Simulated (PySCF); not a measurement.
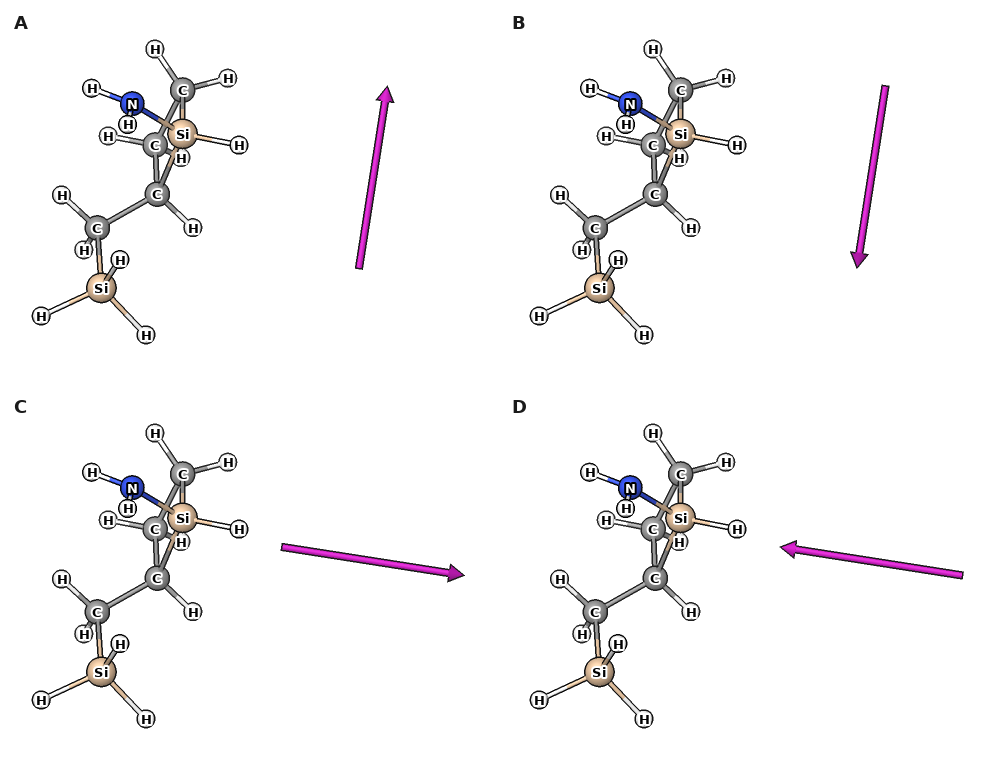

The same molecule four times, each with an arrow. The computed structure is the end point of a GFN2-xTB optimisation. No frequency run is at hand to confirm it as a minimum. Level of theory: PBE0/pcSseg-1, gas phase (PySCF 2.14.0).

> Which arrow points along the dipole moment, from the negative to the positive end?

D. The dipole moment is 0.95 D.

The geometry is semi-empirical. Around Si such bond lengths and angles can be off by a tenth of an ångström or more and by several degrees, and values that hang on the shape move with them.

A run of the PBE0/pcSseg-1 NMR shielding calculation behind this needed 53 s of wall time on one thread of Intel Xeon Platinum 8259CL. Shared host.
